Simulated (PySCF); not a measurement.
System: C₆H₁₆O₂Zr (ZrEt2(OMe)2).

```xyz
25

Zr   -0.1459   -0.1937    0.1750
C     0.0377    0.4020    2.3239
C     0.3879    1.8777    2.5082
H     0.8334   -0.2446    2.7488
H    -0.8816    0.1422    2.8826
H     0.5899    2.1494    3.5601
H     1.2893    2.1656    1.9384
H    -0.4274    2.5345    2.1622
C     1.8865    0.0528   -0.7238
C     2.0370   -0.3476   -2.1896
H     2.5836   -0.5317   -0.0888
H     2.1745    1.1142   -0.5804
H     3.0589   -0.1929   -2.5803
H     1.7974   -1.4127   -2.3472
H     1.3613    0.2310   -2.8422
O    -1.3290    1.0551   -0.6879
C    -2.3097    1.7764   -1.3437
H    -2.5581    1.3229   -2.3203
H    -1.9767    2.8131   -1.5293
H    -3.2386    1.8231   -0.7475
O    -0.5873   -2.0651    0.1030
C    -1.0704   -3.3492   -0.0750
H    -0.2580   -4.0911    0.0192
H    -1.5254   -3.4730   -1.0743
H    -1.8390   -3.5946    0.6795
```

Geometry: PBE0-D3(BJ)/def2-SVP; core potentials replace the inner electrons of Zr.

Computed with PBE0/def2-SVPD, SCF density, gas phase, scalar-relativistic core potentials on the heavy atoms in PySCF 2.14.0.

### What will maps of the electron density and electron localisation function show?

C–O (1.38 Å): ρ is about 2.1 e/Å³ halfway, with its minimum of 1.8 e/Å³ about 0.5 Å from C; the ELF peaks at about 0.90 between the atoms (a polar covalent bond).
C–C (1.53 Å): the density is about 1.6 e/Å³ at the midpoint; the ELF peaks at about 0.95 between the atoms (localised, covalent bonding).
Zr–O (1.92 Å): ρ at the midpoint is about 0.87 e/Å³; the ELF peaks at about 0.80 in the valence shell of O, 0.5 Å from its nucleus, and drops to about 0.20 between the two atoms.
C–Zr (2.24 Å): the density is about 0.7 e/Å³ at the midpoint; the ELF peaks at about 0.95 in the valence shell of C, 0.7 Å from its nucleus, and is about 0.50 at the midpoint.

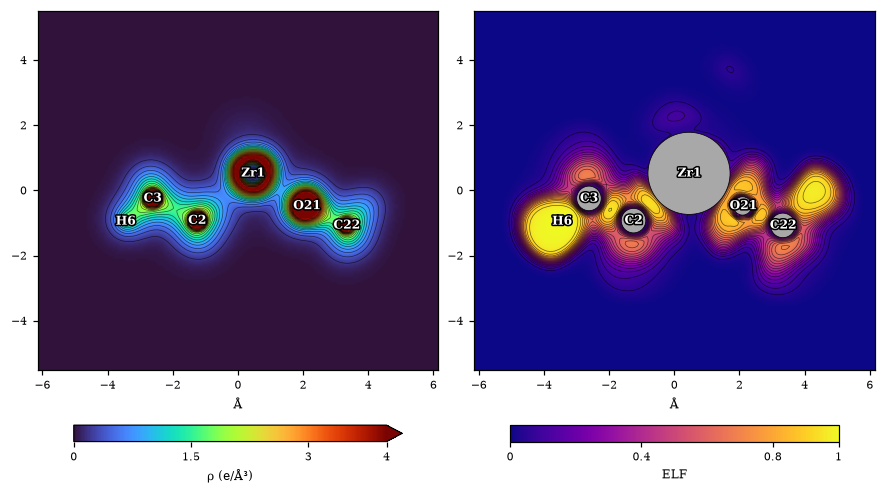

Computed electron density and electron localisation function on the plane of atoms C2, Zr1 and O21, in this order. Grey discs cover the atomic cores in the ELF map. 

Cost: the TDDFT PBE0/def2-SVPD run behind this (25 atoms in its input) took 5.2 min of wall time on one thread of AMD EPYC, with a peak memory of 1.6 GiB. The host was shared with other jobs, which can slow a run.
